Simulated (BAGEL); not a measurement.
**MgCl (SMILES [Mg][Cl]): CASCI(9,8)/def2-SV(P) (DCG, density fitting with svp-jkfit)**

Aim: the energy change on altering one bond length of MgCl at CASCI(9,8)/def2-SV(P) (DCG, density fitting with svp-jkfit), from 2 runs. 

Program for the calculation: BAGEL 1.2.2.

7 further runs of the same task are left out: 5 that didn't finish, 2 set aside as unsound or not needed.

## 1. The system as given

The species is MgCl (2 atoms), meant as a doublet with charge 0. SMILES: `[Mg][Cl]`. The shape is that of a PBE0-D4/def2-TZVP optimisation.

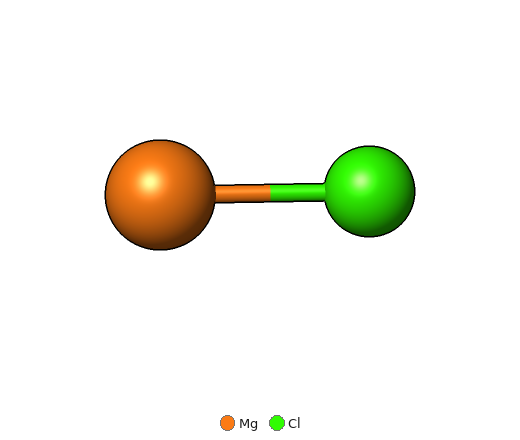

The structure, seen from a chosen angle (magnesium orange, chlorine green).

## 2. A single-point energy at CASCI(9,8)/def2-SV(P) (DCG, density fitting with svp-jkfit)

The input, casci.json:

```json
{ "bagel" : [

{
  "title" : "molecule",
  "basis" : "def2-sv_p_.json",
  "df_basis" : "svp-jkfit",
  "angstrom" : true,
  "geometry" : [
    { "atom" : "Mg", "xyz" : [    0.955300,   -0.365300,    0.475300 ] },
    { "atom" : "Cl", "xyz" : [   -0.925900,    0.305200,   -0.471200 ] }
  ]
},
{ "title" : "hf", "charge" : 1 },
{ "title" : "dhf", "charge" : 1, "gaunt" : true, "breit" : false },
{ "title" : "zfci", "state" : [0, 3], "ncore" : 10, "norb" : 8, "gaunt" : true, "breit" : false }

]}
```

The basis set def2-SV(P) is read from a file made from the Basis Set Exchange's data (not shown).

Launch:

```
$ BAGEL_NUM_THREADS=1 BAGEL casci.json > casci.out
```

Standard output:

```text
* using 1 threads per process

  ===============================================================
  ===============================================================

  *** Geometry ***

  { "atom" : "Mg", "xyz" : [      1.805255,     -0.690317,      0.898187 ] },
  { "atom" : "Cl", "xyz" : [     -1.749697,      0.576744,     -0.890439 ] },

  Number of auxiliary basis functions:      240

  Since a DF basis is specified, we compute 2- and 3-index integrals:
    o Being stored without compression. Storage requirement is 0.002 GB

  Number of basis functions:       36
  Number of electrons      :       29

    * METHOD: MOLECULE                             0.03

  *** RHF ***

  === Nuclear Repulsion ===
    48.8458973309

      * DIIS with orbital gradients will be used.

  === RHF iteration (def2-sv_p_.json) ===
      0       -658.63726376          0.01484679           0.00
      1       -658.67422481          0.00552357           0.00
      2       -658.67972308          0.00087187           0.00
      3       -658.67997408          0.00024884           0.00
      4       -658.68000252          0.00010377           0.00
      5       -658.68000910          0.00002556           0.00
      6       -658.68000943          0.00000381           0.00
      7       -658.68000943          0.00000056           0.00
      8       -658.68000943          0.00000016           0.00
      9       -658.68000943          0.00000004           0.00
     10       -658.68000943          0.00000001           0.00
    * SCF iteration converged.

    * Permanent dipole moment:
           (   -3.946934,     1.406772,    -1.985846) a.u.

    * METHOD: HF                                   0.07

  *** Geometry (Relativistic) ***

  *** Dirac HF ***

  === Nuclear Repulsion ===
    48.8458973309

      * DIIS with orbital gradients will be used.

  === Dirac RHF iteration (def2-sv_p_.json, RKB) ===
      0       -660.26453900          0.00053092           0.87
imaginary part of energy is nonzero!! Perhaps Fock is not Hermite for some reasons 1.312776493e-12
      1       -660.26453925          0.00002140           0.84
imaginary part of energy is nonzero!! Perhaps Fock is not Hermite for some reasons 2.432764683e-12
      2       -660.26454343          0.00000991           0.84
imaginary part of energy is nonzero!! Perhaps Fock is not Hermite for some reasons 2.511392136e-12
      3       -660.26454441          0.00000470           0.85
      4       -660.26454494          0.00000103           0.82
imaginary part of energy is nonzero!! Perhaps Fock is not Hermite for some reasons 2.480478306e-12
      5       -660.26454497          0.00000033           0.86
imaginary part of energy is nonzero!! Perhaps Fock is not Hermite for some reasons -2.495197354e-12
      6       -660.26454497          0.00000010           0.84
imaginary part of energy is nonzero!! Perhaps Fock is not Hermite for some reasons -2.256423103e-12
      7       -660.26454497          0.00000003           0.84
imaginary part of energy is nonzero!! Perhaps Fock is not Hermite for some reasons 5.825009718e-12
      8       -660.26454497          0.00000001           0.83
    * SCF iteration converged.

    * Permanent dipole moment: Dirac Hartree-Fock
           (   -3.936124,     1.402919,    -1.980407) a.u.

    * METHOD: DHF                                  8.64

  ------------------------------
  Spin-nonconserving complex FCI
  ------------------------------

    * nstate   :      6
    * nclosed  :     10
    * nact     :      8
    * nvirt    :     18

    * Relativistic FCI
    * 9 active electrons in 8 orbitals.
    * gaunt    : true
    * breit    : false
  *** Geometry (Relativistic) ***

imaginary part of energy is nonzero!! Perhaps Fock is not Hermite for some reasons -1.170109944e-12

     guess   0:   closed 1111....             open ....1...
     guess   1:   closed 1111....             open ......1.
     guess   2:   closed 1111....             open .....1..

     guess   3:   closed 1111....             open ....1...
     guess   4:   closed 1111....             open ......1.
     guess   5:   closed 1111....             open .....1..

                 * guess generation                            0.00
  === Relativistic FCI iteration ===

                 * sigma vector                                0.50
                 * davidson                                    0.00
                 * error                                       0.00
                 * denominator                                 0.00
      0   0       -660.53840252     6.03e-04      0.50
      0   1       -660.53840252     6.03e-04      0.00
      0   2       -660.41564615     5.97e-04      0.00
      0   3       -660.41564615     5.97e-04      0.00
      0   4       -660.41540286     5.96e-04      0.00
      0   5       -660.41540286     5.96e-04      0.00
                 * sigma vector                                0.50
                 * davidson                                    0.00
                 * error                                       0.00
                 * denominator                                 0.00

      1   0       -660.54334314     2.40e-04      0.50
      1   1       -660.54334314     2.40e-04      0.00
      1   2       -660.42054419     2.49e-04      0.00
      1   3       -660.42054419     2.49e-04      0.00
      1   4       -660.42030171     2.49e-04      0.00
      1   5       -660.42030171     2.49e-04      0.00
                 * sigma vector                                0.51
                 * davidson                                    0.00
                 * error                                       0.00
                 * denominator                                 0.00

      2   0       -660.54384602     9.74e-05      0.51
      2   1       -660.54384602     9.74e-05      0.00
      2   2       -660.42124610     1.26e-04      0.00
      2   3       -660.42124610     1.26e-04      0.00
      2   4       -660.42100751     1.27e-04      0.00
      2   5       -660.42100751     1.27e-04      0.00
                 * sigma vector                                0.51
                 * davidson                                    0.01
                 * error                                       0.00
                 * denominator                                 0.00

      3   0       -660.54392331     4.81e-05      0.51
      3   1       -660.54392331     4.81e-05      0.00
      3   2       -660.42142902     8.24e-05      0.00
      3   3       -660.42142902     8.24e-05      0.00
      3   4       -660.42119522     8.40e-05      0.00
      3   5       -660.42119522     8.40e-05      0.00
                 * sigma vector                                0.50
                 * davidson                                    0.01
                 * error                                       0.00
                 * denominator                                 0.00

      4   0       -660.54394097     2.39e-05      0.51
      4   1       -660.54394097     2.39e-05      0.00
      4   2       -660.42150281     5.90e-05      0.00
      4   3       -660.42150281     5.90e-05      0.00
      4   4       -660.42127321     6.11e-05      0.00
      4   5       -660.42127321     6.11e-05      0.00
                 * sigma vector                                0.50
                 * davidson                                    0.01
                 * error                                       0.00
                 * denominator                                 0.00

      5   0       -660.54394415     9.47e-06      0.51
      5   1       -660.54394415     9.47e-06      0.00
      5   2       -660.42153972     4.47e-05      0.00
      5   3       -660.42153972     4.47e-05      0.00
      5   4       -660.42131368     4.69e-05      0.00
      5   5       -660.42131368     4.69e-05      0.00
                 * sigma vector                                0.51
                 * davidson                                    0.01
                 * error                                       0.00
                 * denominator                                 0.00

      6   0       -660.54394459     3.41e-06      0.52
      6   1       -660.54394459     3.41e-06      0.00
      6   2       -660.42155713     2.83e-05      0.00
      6   3       -660.42155713     2.83e-05      0.00
      6   4       -660.42133279     2.95e-05      0.00
      6   5       -660.42133279     2.95e-05      0.00
                 * sigma vector                                0.51
                 * davidson                                    0.01
                 * error                                       0.00
                 * denominator                                 0.00

      7   0       -660.54394465     1.22e-06      0.52
      7   1       -660.54394465     1.22e-06      0.00
      7   2       -660.42156268     1.39e-05      0.00
      7   3       -660.42156268     1.39e-05      0.00
      7   4       -660.42133881     1.44e-05      0.00
      7   5       -660.42133881     1.44e-05      0.00
                 * sigma vector                                0.63
                 * davidson                                    0.01
                 * error                                       0.00
                 * denominator                                 0.00

      8   0       -660.54394466     4.34e-07      0.64
      8   1       -660.54394466     4.34e-07      0.00
      8   2       -660.42156406     7.14e-06      0.00
      8   3       -660.42156406     7.14e-06      0.00
      8   4       -660.42134029     7.33e-06      0.00
      8   5       -660.42134029     7.33e-06      0.00
                 * sigma vector                                0.50
                 * davidson                                    0.01
                 * error                                       0.00
                 * denominator                                 0.00

      9   0       -660.54394466     1.81e-07      0.51
      9   1       -660.54394466     1.81e-07      0.00
      9   2       -660.42156435     2.48e-06      0.00
      9   3       -660.42156435     2.48e-06      0.00
      9   4       -660.42134060     2.52e-06      0.00
      9   5       -660.42134060     2.52e-06      0.00
                 * sigma vector                                0.50
                 * davidson                                    0.01
                 * error                                       0.00
                 * denominator                                 0.00

     10   0       -660.54394466     7.54e-08      0.51
     10   1       -660.54394466     7.54e-08      0.00
     10   2       -660.42156439     7.94e-07      0.00
     10   3       -660.42156439     7.94e-07      0.00
     10   4       -660.42134063     8.12e-07      0.00
     10   5       -660.42134063     8.12e-07      0.00
                 * sigma vector                                0.50
                 * davidson                                    0.02
                 * error                                       0.00
                 * denominator                                 0.00

     11   0       -660.54394466     2.82e-08      0.51
     11   1       -660.54394466     2.82e-08      0.00
     11   2       -660.42156439     3.70e-07      0.00
     11   3       -660.42156439     3.70e-07      0.00
     11   4       -660.42134064     3.74e-07      0.00
     11   5       -660.42134064     3.74e-07      0.00
                 * sigma vector                                0.50
                 * davidson                                    0.02
                 * error                                       0.00
                 * denominator                                 0.00

     12   0       -660.54394466     9.29e-09      0.52
     12   1       -660.54394466     9.29e-09      0.00
     12   2       -660.42156439     1.68e-07      0.00
     12   3       -660.42156439     1.68e-07      0.00
     12   4       -660.42134064     1.61e-07      0.00
     12   5       -660.42134064     1.61e-07      0.00
                 * sigma vector                                0.50
                 * davidson                                    0.02
                 * error                                       0.00
                 * denominator                                 0.00

     13   0       -660.54394466     4.29e-09      0.52
     13   1       -660.54394466     4.29e-09      0.00
     13   2       -660.42156439     8.26e-08      0.00
     13   3       -660.42156439     8.26e-08      0.00
     13   4       -660.42134064     6.58e-08      0.00
     13   5       -660.42134064     6.58e-08      0.00
                 * sigma vector                                0.50
                 * davidson                                    0.02
                 * error                                       0.00
                 * denominator                                 0.00

     14   0       -660.54394466     2.07e-09      0.52
     14   1       -660.54394466     2.07e-09      0.00
     14   2       -660.42156439     5.29e-08      0.00
     14   3       -660.42156439     5.29e-08      0.00
     14   4       -660.42134064     3.29e-08      0.00
     14   5       -660.42134064     3.29e-08      0.00
                 * sigma vector                                0.49
                 * davidson                                    0.02
                 * error                                       0.00
                 * denominator                                 0.00

     15   0       -660.54394466     7.85e-10      0.52
     15   1       -660.54394466     7.85e-10      0.00
     15   2       -660.42156439     2.93e-08      0.00
     15   3       -660.42156439     2.93e-08      0.00
     15   4       -660.42134064     1.89e-08      0.00
     15   5       -660.42134064     1.89e-08      0.00
                 * sigma vector                                0.50
                 * davidson                                    0.03
                 * error                                       0.00
                 * denominator                                 0.00

     16   0       -660.54394466     2.61e-10      0.53
     16   1       -660.54394466     2.61e-10      0.00
     16   2       -660.42156439     1.17e-08      0.00
     16   3       -660.42156439     1.17e-08      0.00
     16   4       -660.42134064     9.01e-09      0.00
     16   5       -660.42134064     9.01e-09      0.00
                 * sigma vector                                0.51
                 * davidson                                    0.04
                 * error                                       0.00
                 * denominator                                 0.00

     17   0  *    -660.54394466     7.34e-11      0.54
     17   1  *    -660.54394466     7.34e-11      0.00
     17   2       -660.42156439     3.97e-09      0.00
     17   3       -660.42156439     3.97e-09      0.00
     17   4       -660.42134064     3.23e-09      0.00
     17   5       -660.42134064     3.23e-09      0.00
                 * sigma vector                                0.33
                 * davidson                                    0.03
                 * error                                       0.00
                 * denominator                                 0.00

     18   0  *    -660.54394466     5.79e-11      0.36
     18   1  *    -660.54394466     5.79e-11      0.00
     18   2       -660.42156439     1.85e-09      0.00
     18   3       -660.42156439     1.85e-09      0.00
     18   4       -660.42134064     1.83e-09      0.00
     18   5       -660.42134064     1.83e-09      0.00
                 * sigma vector                                0.36
                 * davidson                                    0.04
                 * error                                       0.00
                 * denominator                                 0.00

     19   0  *    -660.54394466     5.74e-11      0.40
     19   1  *    -660.54394466     5.74e-11      0.00
     19   2       -660.42156439     8.37e-10      0.00
     19   3       -660.42156439     8.37e-10      0.00
     19   4       -660.42134064     7.63e-10      0.00
     19   5       -660.42134064     7.63e-10      0.00
                 * sigma vector                                0.35
                 * davidson                                    0.03
                 * error                                       0.00
                 * denominator                                 0.00

     20   0  *    -660.54394466     5.49e-11      0.39
     20   1  *    -660.54394466     5.49e-11      0.00
     20   2       -660.42156439     3.40e-10      0.00
     20   3       -660.42156439     3.40e-10      0.00
     20   4       -660.42134064     2.75e-10      0.00
     20   5       -660.42134064     2.75e-10      0.00
                 * sigma vector                                0.41
    ** throwing out 4 trial vectors **
                 * davidson                                    0.03
                 * error                                       0.00
                 * denominator                                 0.00

     21   0  *    -660.54394466     5.32e-11      0.44
     21   1  *    -660.54394466     5.32e-11      0.00
     21   2       -660.42156439     1.31e-10      0.00
     21   3       -660.42156439     1.31e-10      0.00
     21   4       -660.42134064     1.09e-10      0.00
     21   5       -660.42134064     1.09e-10      0.00
                 * sigma vector                                0.33
    ** throwing out 4 trial vectors **
                 * davidson                                    0.04
                 * error                                       0.00
                 * denominator                                 0.00

     22   0  *    -660.54394466     5.32e-11      0.37
     22   1  *    -660.54394466     5.32e-11      0.00
     22   2  *    -660.42156439     6.33e-11      0.00
     22   3  *    -660.42156439     6.33e-11      0.00
     22   4  *    -660.42134064     6.14e-11      0.00
     22   5  *    -660.42134064     6.14e-11      0.00

     * ci vector, state   0

     * ci vector, state   1

     * ci vector, state   2

     * ci vector, state   3

     * ci vector, state   4

     * ci vector, state   5

     * ci vector, state   0

     * ci vector, state   1

     * ci vector, state   2

     * ci vector, state   3

     * ci vector, state   4

     * ci vector, state   5

     * ci vector, state   0

     * ci vector, state   1

     * ci vector, state   2

     * ci vector, state   3

     * ci vector, state   4

     * ci vector, state   5

     * ci vector, state   0
       2222b...  (-0.3136866045,0.9181945129)
       2b222...  (0.0181573102,-0.0530344873)

     * ci vector, state   1
       2222b...  (0.0248956442,0.2194699165)

     * ci vector, state   2
       2222.b..  (0.8109380600,0.0787080163)
       22b22...  (0.0158941426,-0.0500818453)

     * ci vector, state   3
       2222.b..  (0.5269497026,0.2064088603)

     * ci vector, state   4
       2222..b.  (0.7231063729,-0.0421060896)

     * ci vector, state   5
       2222..b.  (-0.4292941577,-0.5240013574)

     * ci vector, state   0
       2222a...  (-0.0563781872,0.2135610858)

     * ci vector, state   1
       2222a...  (-0.1775794001,-0.9539109004)
       2a222...  (-0.0203101638,-0.0522478899)

     * ci vector, state   2
       2222.a..  (0.1529072396,-0.5448852932)

     * ci vector, state   3
       2222.a..  (-0.4259743140,0.6945224063)
       22a22...  (0.0311324273,-0.0423271422)

     * ci vector, state   4
       2222..a.  (0.3220881126,-0.5959279689)

     * ci vector, state   5
       2222..a.  (0.7179625335,-0.0958412741)

     * ci vector, state   0

     * ci vector, state   1

     * ci vector, state   2

     * ci vector, state   3

     * ci vector, state   4

     * ci vector, state   5

     * ci vector, state   0

     * ci vector, state   1

     * ci vector, state   2

     * ci vector, state   3

     * ci vector, state   4

     * ci vector, state   5

     * ci vector, state   0

     * ci vector, state   1

     * ci vector, state   2

     * ci vector, state   3

     * ci vector, state   4

     * ci vector, state   5

    * METHOD: ZFCI                                12.10

  ===============================================================
```

Wall time 21 s (1 thread of Intel Xeon 6975P-C (Granite Rapids), shared host).

The roots found:

| excited state | energy (eV) |
| --- | --- |
| 1 | 3.330 |
| 2 | 3.330 |
| 3 | 3.336 |
| 4 | 3.336 |

(Continued in part 2 of 2.)
